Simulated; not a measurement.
**CH$_{6}$ClSi$_{2}$ (SMILES C[Si]([SiH3])Cl) (doublet): density, localisation and related maps**

The calculation's input:

```
crystal:
  periodic: [false, false, false]
  atoms:
    - {symbol: C, position_ang: [0.021399, 1.044135, -1.526783]}
    - {symbol: Cl, position_ang: [-0.859137, 1.092144, 1.559061]}
    - {symbol: Si, position_ang: [-0.309527, -2.132750, 0.042145]}
    - {symbol: Si, position_ang: [0.286471, 0.132820, 0.093919]}
    - {symbol: H, position_ang: [-1.040842, 1.035227, -1.806168]}
    - {symbol: H, position_ang: [-1.747852, -2.316058, -0.325732]}
    - {symbol: H, position_ang: [-0.061718, -2.741384, 1.380369]}
    - {symbol: H, position_ang: [0.345700, 2.088440, -1.444400]}
    - {symbol: H, position_ang: [0.540809, -2.817233, -0.978313]}
    - {symbol: H, position_ang: [0.598606, 0.563731, -2.326860]}
basis:
  gaussian: {orbitals: def2-TZVPD}
magnetization: {spin_polarized: true, initial_magnetization: 1}
hamiltonian: {xc: pbe0}
output: {forces: true, orbitals: {seedname: orbitals}}
```

Command:

```sh
dft run input.yaml --threads 2 --pin off --max-ram 4350MiB --events-out events.jsonl --progress --plain --runs-dir runs
```

Geometry: PBE0-D3(BJ)/pcseg-1.

Level of theory: isolated molecule in a Gaussian basis; Kohn-Sham density functional theory, functional PBE0.

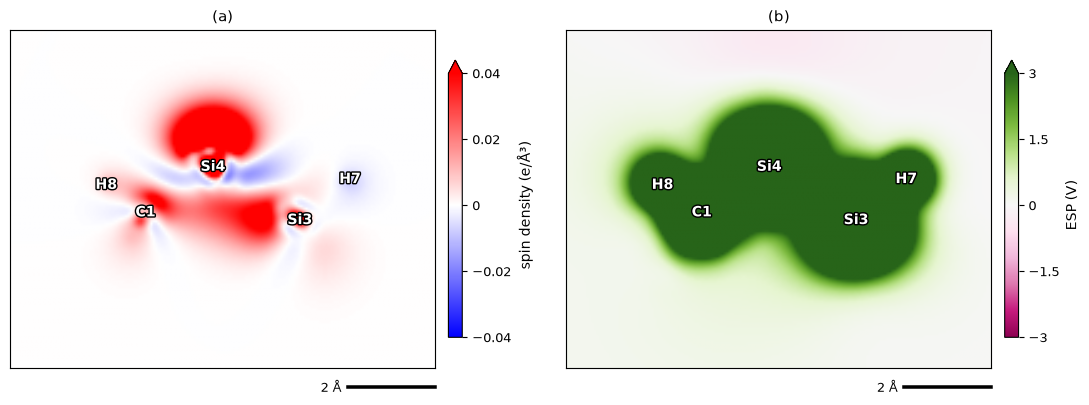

Figure 1. (a) spin density (α minus β); (b) electrostatic potential on the plane of atoms C1, Si4 and Si3.

Q: Read the bonding off the picture.

A: The section cuts through C, Si and H sites.
The unpaired spin (1 electron) lies mostly on Si4 (about 0.7), Si3 (about 0.1) and Cl2 (about 0.1), in electrons by Hirshfeld's partition.
In this plane, outside the dense part of the molecule, the potential is most negative (−0.3 V) near Cl2, which lies off the plane.

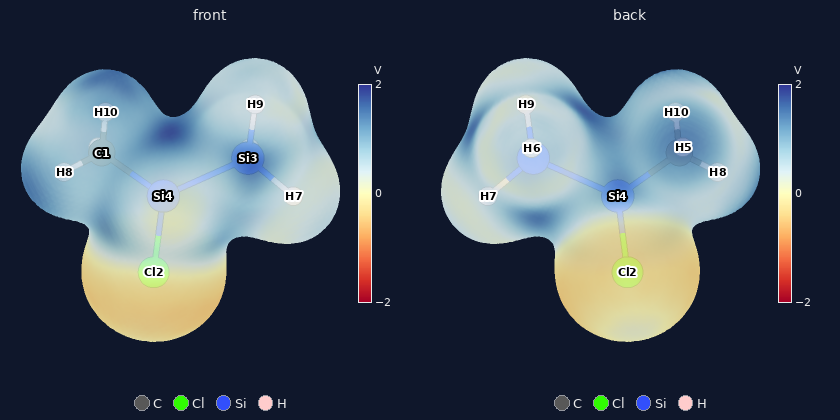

Figure 2. The electrostatic potential painted on the density surface at 0.004 e/bohr³, seen from the front and from behind; the colour scale runs from red (negative) to blue (positive).

Q: Which sites attract a positive test charge, and which a negative one?

A: A positive charge is drawn to the negative regions and a negative charge to the positive ones. The most negative region (about −0.5 V, or −12 kcal/mol for a unit charge) lies over Cl2, the most positive (about +1.7 V, or +39 kcal/mol for a unit charge) over Si3 and Si4. Cl2 shows a σ-hole: about +0.2 V at the tip opposite its bond, against about −0.4 V, or −9 kcal/mol for a unit charge on its flanks.

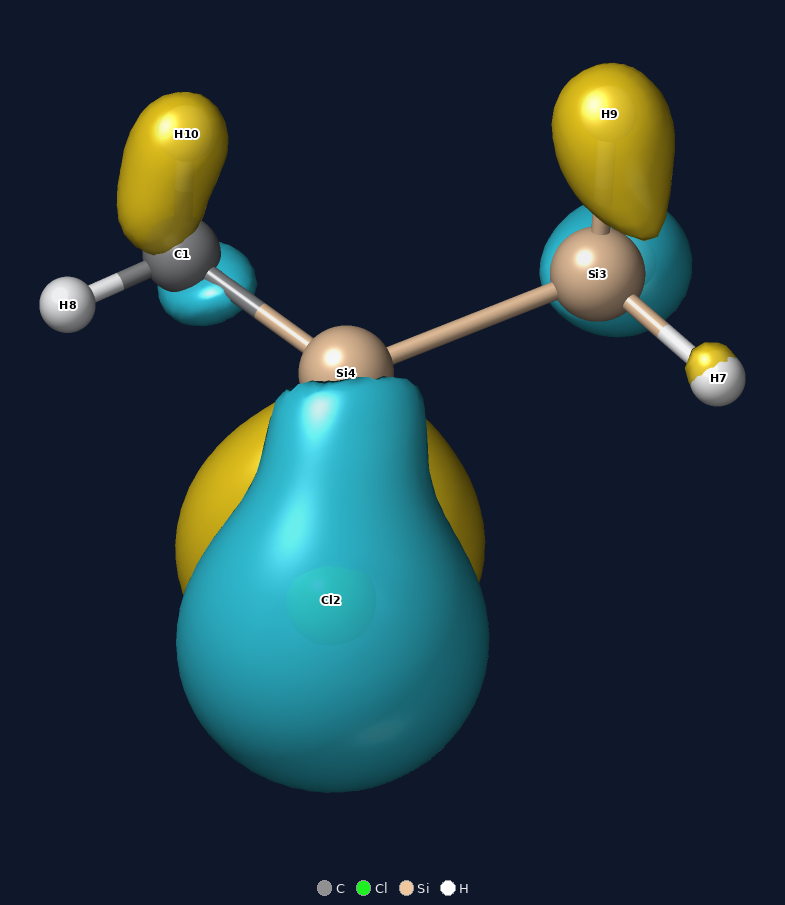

Figure 3. The HOMO−1 (β) at ±0.08 Å⁻³ᐟ² (yellow and cyan are the two phases), seen across its widest extent.

Q: Describe this orbital and give its energy.

A: Its weight (Hirshfeld) is mainly on Cl2 (about 80 %) and Si4 (about 10 %); largely a lone pair of Cl2. Its energy is −9.33 eV.

Time and hardware: the run behind this (10 atoms in its input) needed 8.7 s of wall time on 2 threads of Intel Xeon 6975P-C (Granite Rapids). The host was shared with other jobs. The program was a development build.
